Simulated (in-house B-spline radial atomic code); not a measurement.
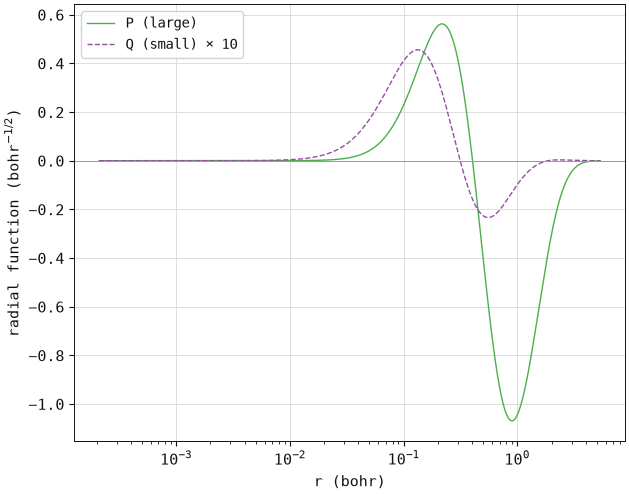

The americium ion Am⁸⁺; electrons: [Xe] 4f14 5d10 5f3 6s2 6p4 (open shells shared over both j by 2j + 1). Level of theory: Dirac-Coulomb AM05, spherical fractional occupations, Fermi nucleus, basis-set limit. Computed with an in-house B-spline radial code.

The plot shows the large and small radial components of one occupied spinor.

Question: Which spinor (n, l, j) is it?

Answer: It is 5f5/2. The spinor has κ = 3: the large component has l = 3 and 1 radial node (r = 0.404 bohr), the small one has l = 2. The small component carries 0.050 % of the norm; ⟨r⟩ = 1.06 bohr and the eigenvalue is −111.1 eV. The nodes of P give n − l − 1 and its extent picks the shell; Q has as many nodes as P for κ < 0 and one more for κ > 0.

Cost: the run behind this took 2.1 s of wall time on one thread (processor not recorded).
